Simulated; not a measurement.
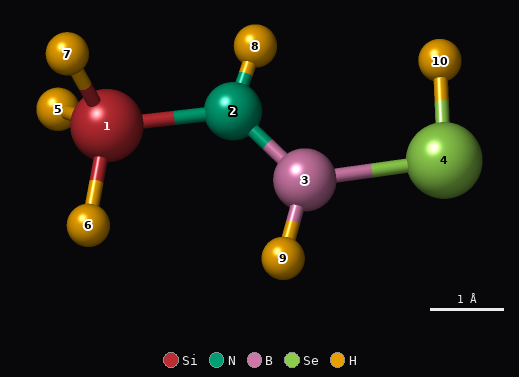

*The starting structure (ball-and-stick view, seen at a tilt; atoms are numbered from 1 in the order of the input).*

Bond lengths as drawn: B–H 1.20 Å, B–N 1.41 Å, B–Se 1.96 Å, H–N 1.02 Å, H–Se 1.48 Å, H–Si 1.48 to 1.49 Å and N–Si 1.77 Å.

# Nudged elastic band, with input and output: BSiNH$_{6}$Se (part 1 of 2)

System: BSiNH$_{6}$Se.
Method: RKS B3LYP/def2-SVP.

The run did not end well. It belongs to a series of runs on one base structure; here: band between the two ends.

### Log
```
Engine: dft, aarch64-unknown-linux-gnu
Functional definition: B3LYP
  parameter a0 = 0.2
  parameter ax = 0.72
  parameter ac = 0.81
  exchange = (1 - a0 - ax)*slater_x + ax*b88_x + a0*exact_x
  correlation = (1 - ac)*vwn_rpa_c + ac*lyp_c
1160 factors; integrals over basis functions are off by at most 2.6e-4 eV
mean field evaluation 1: about -75477.0130 eV, gradient 5.3e1 eV
mean field evaluation 2: about -75464.8712 eV, gradient 8.6e1 eV
mean field evaluation 4: about -75482.9536 eV, gradient 3.9e0 eV
mean field evaluation 8: about -75483.0141 eV, gradient 4.2e-2 eV
mean field -75483.01409098 eV, -2773.9496036189 hartree, gradient 7.4e-5 eV, S^2 0.000000; 0 other end points of the search recorded, 0 dependent functions left out
the calculation of the forces begins
reference -75483.01435894 eV, -2773.9496134662 hartree; 33, 33 occupied and 75, 75 virtual orbitals, 1160 factors
1160 factors; integrals over basis functions are off by at most 4.0e-4 eV
mean field evaluation 16: about -75477.0295 eV, gradient 5.3e1 eV
mean field -75482.95831982 eV, -2773.9475540664 hartree, gradient 1.7e-5 eV, S^2 0.000000; 0 other end points of the search recorded, 0 dependent functions left out
[... from here on the field's lines of each further geometry are left out, up to the last ...]
NEB iter   1: max|band force component| = 1.549e2 eV/Å  barrier→ = 39.7863 eV  barrier← = 39.7305 eV  Δτ_max = 0.2000 Å  (180 SCF iters)
NEB iter   2: max|band force component| = 2.053e1 eV/Å  barrier→ = 11.8050 eV  barrier← = 11.7492 eV  Δτ_max = 0.2000 Å  (148 SCF iters)
NEB iter   3: max|band force component| = 1.210e1 eV/Å  barrier→ = 7.6961 eV  barrier← = 7.6404 eV  Δτ_max = 0.1992 Å  (164 SCF iters)
NEB iter   4: max|band force component| = 9.302e0 eV/Å  barrier→ = 5.3092 eV  barrier← = 5.2535 eV  Δτ_max = 0.0387 Å  (158 SCF iters)
NEB iter   5: max|band force component| = 5.732e0 eV/Å  barrier→ = 4.7268 eV  barrier← = 4.6710 eV  Δτ_max = 0.0624 Å  (134 SCF iters)
NEB iter   6: max|band force component| = 3.996e0 eV/Å  barrier→ = 4.0224 eV  barrier← = 3.9666 eV  Δτ_max = 0.0666 Å  (140 SCF iters)
NEB iter   7: max|band force component| = 6.566e0 eV/Å  barrier→ = 3.5650 eV  barrier← = 3.5093 eV  Δτ_max = 0.0069 Å  (151 SCF iters)
NEB iter   8: max|band force component| = 5.799e0 eV/Å  barrier→ = 3.5207 eV  barrier← = 3.4650 eV  Δτ_max = 0.0130 Å  (115 SCF iters)
NEB iter   9: max|band force component| = 4.473e0 eV/Å  barrier→ = 3.4402 eV  barrier← = 3.3844 eV  Δτ_max = 0.0176 Å  (123 SCF iters)
NEB iter  10: max|band force component| = 2.901e0 eV/Å  barrier→ = 3.3360 eV  barrier← = 3.2802 eV  Δτ_max = 0.0204 Å  (128 SCF iters)
NEB iter  11: max|band force component| = 2.691e0 eV/Å  barrier→ = 3.2202 eV  barrier← = 3.1644 eV  Δτ_max = 0.0210 Å  (130 SCF iters)
NEB iter  12: max|band force component| = 2.780e0 eV/Å  barrier→ = 3.1008 eV  barrier← = 3.0450 eV  Δτ_max = 0.0196 Å  (132 SCF iters)
NEB iter  13: max|band force component| = 2.826e0 eV/Å  barrier→ = 2.9808 eV  barrier← = 2.9251 eV  Δτ_max = 0.0252 Å  (130 SCF iters)
NEB iter  14: max|band force component| = 3.133e0 eV/Å  barrier→ = 2.8464 eV  barrier← = 2.7906 eV  Δτ_max = 0.0319 Å  (138 SCF iters)
NEB iter  15: max|band force component| = 3.279e0 eV/Å  barrier→ = 2.6938 eV  barrier← = 2.6380 eV  Δτ_max = 0.0395 Å  (137 SCF iters)
NEB iter  16: max|band force component| = 2.872e0 eV/Å  barrier→ = 2.5222 eV  barrier← = 2.4665 eV  Δτ_max = 0.0482 Å  (142 SCF iters)
NEB iter  17: max|band force component| = 1.875e0 eV/Å  barrier→ = 2.3392 eV  barrier← = 2.2834 eV  Δτ_max = 0.0578 Å  (144 SCF iters)
NEB iter  18: max|band force component| = 1.259e0 eV/Å  barrier→ = 2.1605 eV  barrier← = 2.1048 eV  Δτ_max = 0.0673 Å  (148 SCF iters)
NEB iter  19: max|band force component| = 1.533e0 eV/Å  barrier→ = 2.0008 eV  barrier← = 1.9450 eV  Δτ_max = 0.0749 Å  (151 SCF iters)
NEB iter  20: max|band force component| = 1.870e0 eV/Å  barrier→ = 1.8574 eV  barrier← = 1.8016 eV  Δτ_max = 0.0805 Å  (149 SCF iters)
NEB iter  21: max|band force component| = 1.563e0 eV/Å  barrier→ = 1.7096 eV  barrier← = 1.6538 eV  Δτ_max = 0.0852 Å  (147 SCF iters)
NEB iter  22: max|band force component| = 1.515e0 eV/Å  barrier→ = 1.5452 eV  barrier← = 1.4894 eV  Δτ_max = 0.0889 Å  (144 SCF iters)
NEB iter  23: max|band force component| = 1.857e0 eV/Å  barrier→ = 1.4687 eV  barrier← = 1.4130 eV  Δτ_max = 0.0131 Å  (143 SCF iters)
NEB iter  24: max|band force component| = 1.365e0 eV/Å  barrier→ = 1.4524 eV  barrier← = 1.3967 eV  Δτ_max = 0.0194 Å  (130 SCF iters)
NEB iter  25: max|band force component| = 1.185e0 eV/Å  barrier→ = 1.4211 eV  barrier← = 1.3653 eV  Δτ_max = 0.0246 Å  (138 SCF iters)
NEB iter  26: max|band force component| = 1.547e0 eV/Å  barrier→ = 1.3765 eV  barrier← = 1.3208 eV  Δτ_max = 0.0294 Å  (141 SCF iters)
NEB iter  27: max|band force component| = 1.482e0 eV/Å  barrier→ = 1.3217 eV  barrier← = 1.2660 eV  Δτ_max = 0.0319 Å  (141 SCF iters)
NEB iter  28: max|band force component| = 6.513e-1 eV/Å  barrier→ = 1.2589 eV  barrier← = 1.2031 eV  Δτ_max = 0.0381 Å  (141 SCF iters)
NEB iter  29: max|band force component| = 9.825e-1 eV/Å  barrier→ = 1.1888 eV  barrier← = 1.1330 eV  Δτ_max = 0.0070 Å  (143 SCF iters)
NEB iter  30: max|band force component| = 6.443e-1 eV/Å  barrier→ = 1.1790 eV  barrier← = 1.1232 eV  Δτ_max = 0.0111 Å  (119 SCF iters)
NEB iter  31: max|band force component| = 6.386e-1 eV/Å  barrier→ = 1.1595 eV  barrier← = 1.1037 eV  Δτ_max = 0.0054 Å  (130 SCF iters)
NEB iter  32: max|band force component| = 6.358e-1 eV/Å  barrier→ = 1.1499 eV  barrier← = 1.0941 eV  Δτ_max = 0.0108 Å  (116 SCF iters)
NEB iter  33: max|band force component| = 6.307e-1 eV/Å  barrier→ = 1.1307 eV  barrier← = 1.0750 eV  Δτ_max = 0.0161 Å  (117 SCF iters)
NEB iter  34: max|band force component| = 6.238e-1 eV/Å  barrier→ = 1.1023 eV  barrier← = 1.0465 eV  Δτ_max = 0.0212 Å  (124 SCF iters)
NEB iter  35: max|band force component| = 6.145e-1 eV/Å  barrier→ = 1.0650 eV  barrier← = 1.0093 eV  Δτ_max = 0.0262 Å  (135 SCF iters)
NEB iter  36: max|band force component| = 6.001e-1 eV/Å  barrier→ = 1.0198 eV  barrier← = 0.9640 eV  Δτ_max = 0.0311 Å  (141 SCF iters)
NEB iter  37: max|band force component| = 5.845e-1 eV/Å  barrier→ = 1.0011 eV  barrier← = 0.9453 eV  Δτ_max = 0.0399 Å  (141 SCF iters)
NEB iter  38: max|band force component| = 5.584e-1 eV/Å  barrier→ = 0.9781 eV  barrier← = 0.9223 eV  Δτ_max = 0.0503 Å  (140 SCF iters)
NEB iter  39: max|band force component| = 5.168e-1 eV/Å  barrier→ = 0.9501 eV  barrier← = 0.8943 eV  Δτ_max = 0.0625 Å  (145 SCF iters)
NEB iter  40: max|band force component| = 4.564e-1 eV/Å  barrier→ = 0.9186 eV  barrier← = 0.8628 eV  CI = image 4  Δτ_max = 0.0762 Å  (146 SCF iters)
NEB iter  41: max|band force component| = 4.414e-1 eV/Å  barrier→ = 0.8898 eV  barrier← = 0.8340 eV  CI = image 4  Δτ_max = 0.0909 Å  (146 SCF iters)
NEB iter  42: max|band force component| = 4.786e-1 eV/Å  barrier→ = 0.8667 eV  barrier← = 0.8109 eV  CI = image 4  Δτ_max = 0.1050 Å  (145 SCF iters)
NEB iter  43: max|band force component| = 4.687e-1 eV/Å  barrier→ = 0.8482 eV  barrier← = 0.7924 eV  CI = image 4  Δτ_max = 0.1152 Å  (142 SCF iters)
NEB iter  44: max|band force component| = 5.484e-1 eV/Å  barrier→ = 0.8360 eV  barrier← = 0.7802 eV  CI = image 4  Δτ_max = 0.0161 Å  (146 SCF iters)
NEB iter  45: max|band force component| = 6.649e-1 eV/Å  barrier→ = 0.8356 eV  barrier← = 0.7798 eV  CI = image 4  Δτ_max = 0.0047 Å  (135 SCF iters)
NEB iter  46: max|band force component| = 3.329e-1 eV/Å  barrier→ = 0.8356 eV  barrier← = 0.7798 eV  CI = image 4  Δτ_max = 0.0065 Å  (112 SCF iters)
NEB iter  47: max|band force component| = 3.138e-1 eV/Å  barrier→ = 0.8355 eV  barrier← = 0.7798 eV  CI = image 4  Δτ_max = 0.0022 Å  (118 SCF iters)
NEB iter  48: max|band force component| = 3.132e-1 eV/Å  barrier→ = 0.8355 eV  barrier← = 0.7798 eV  CI = image 4  Δτ_max = 0.0042 Å  (102 SCF iters)
NEB iter  49: max|band force component| = 3.104e-1 eV/Å  barrier→ = 0.8355 eV  barrier← = 0.7798 eV  CI = image 4  Δτ_max = 0.0062 Å  (111 SCF iters)
NEB iter  50: max|band force component| = 3.025e-1 eV/Å  barrier→ = 0.8356 eV  barrier← = 0.7798 eV  CI = image 4  Δτ_max = 0.0080 Å  (111 SCF iters)
NEB iter  51: max|band force component| = 2.875e-1 eV/Å  barrier→ = 0.8356 eV  barrier← = 0.7798 eV  CI = image 4  Δτ_max = 0.0097 Å  (116 SCF iters)
NEB iter  52: max|band force component| = 2.663e-1 eV/Å  barrier→ = 0.8357 eV  barrier← = 0.7799 eV  CI = image 4  Δτ_max = 0.0114 Å  (116 SCF iters)
NEB iter  53: max|band force component| = 2.432e-1 eV/Å  barrier→ = 0.8359 eV  barrier← = 0.7801 eV  CI = image 4  Δτ_max = 0.0145 Å  (116 SCF iters)
NEB iter  54: max|band force component| = 2.362e-1 eV/Å  barrier→ = 0.8361 eV  barrier← = 0.7803 eV  CI = image 4  Δτ_max = 0.0179 Å  (129 SCF iters)
NEB iter  55: max|band force component| = 2.280e-1 eV/Å  barrier→ = 0.8364 eV  barrier← = 0.7806 eV  CI = image 4  Δτ_max = 0.0220 Å  (131 SCF iters)
NEB iter  56: max|band force component| = 2.094e-1 eV/Å  barrier→ = 0.8368 eV  barrier← = 0.7811 eV  CI = image 4  Δτ_max = 0.0275 Å  (130 SCF iters)
NEB iter  57: max|band force component| = 1.808e-1 eV/Å  barrier→ = 0.8374 eV  barrier← = 0.7816 eV  CI = image 4  Δτ_max = 0.0340 Å  (135 SCF iters)
NEB iter  58: max|band force component| = 1.530e-1 eV/Å  barrier→ = 0.8380 eV  barrier← = 0.7822 eV  CI = image 4  Δτ_max = 0.0411 Å  (133 SCF iters)
NEB iter  59: max|band force component| = 1.719e-1 eV/Å  barrier→ = 0.8385 eV  barrier← = 0.7827 eV  CI = image 4  Δτ_max = 0.0485 Å  (141 SCF iters)
the calculation of the forces begins
reference -75482.17579416 eV, -2773.9187967790 hartree; 33, 33 occupied and 75, 75 virtual orbitals, 1160 factors
these checks for a lower state are left out or cut short: starts, cluster_reference, orbital_swaps, neighbouring_geometries, increment
1160 factors; integrals over basis functions are off by at most 3.7e-4 eV
mean field evaluation 2016: about -75482.6353 eV, gradient 3.8e-5 eV
mean field -75482.63533558 eV, -2773.9356846145 hartree, gradient 1.4e-5 eV, S^2 0.000000; 0 other end points of the search recorded, 0 dependent functions left out
the calculation of the forces begins
reference -75482.63560382 eV, -2773.9356944724 hartree; 33, 33 occupied and 75, 75 virtual orbitals, 1160 factors
NEB iter  60: max|band force component| = 1.967e-1 eV/Å  barrier→ = 0.8386 eV  barrier← = 0.7828 eV  CI = image 4  Δτ_max = 0.0558 Å  (145 SCF iters)
```

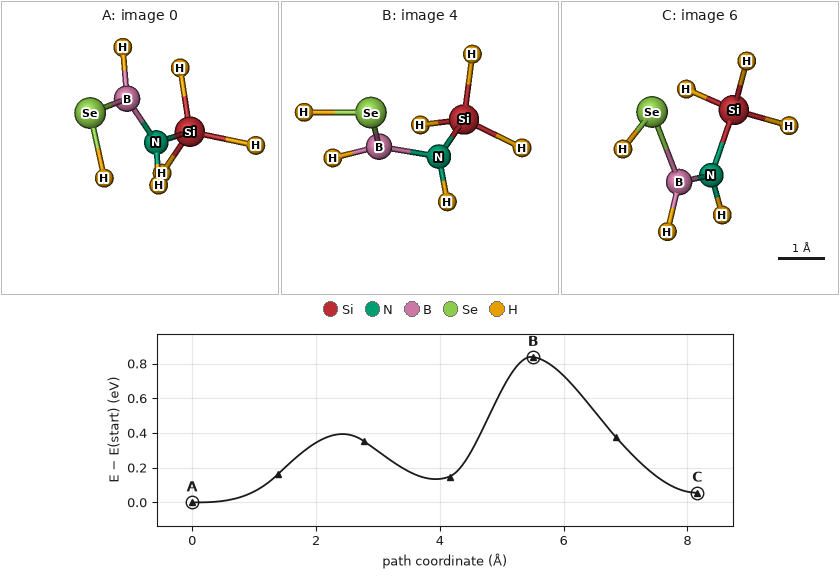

*Images of the last band (counted from 0; ball-and-stick, seen at a tilt) above the energy along the path; the line is a cubic interpolation that uses the forces.*

The highest image is number 4, 0.839 eV above the start and 0.783 eV above the end (the climbing image); the end lies 0.056 eV above the start. The path is 8.16 Å long. The band had not converged after 60 iterations.

The B3LYP/def2-SVP path search behind this (10 atoms in its input) lasted 12 min of wall time on 2 threads of Arm Neoverse V2, with a peak memory of 0.25 GiB. Command: `dft run input.yaml --threads 2 --pin off --max-ram 3072MiB --backend cpu --events-out ev --progress --plain --runs-dir out`. The host was shared, and the program was a development build.
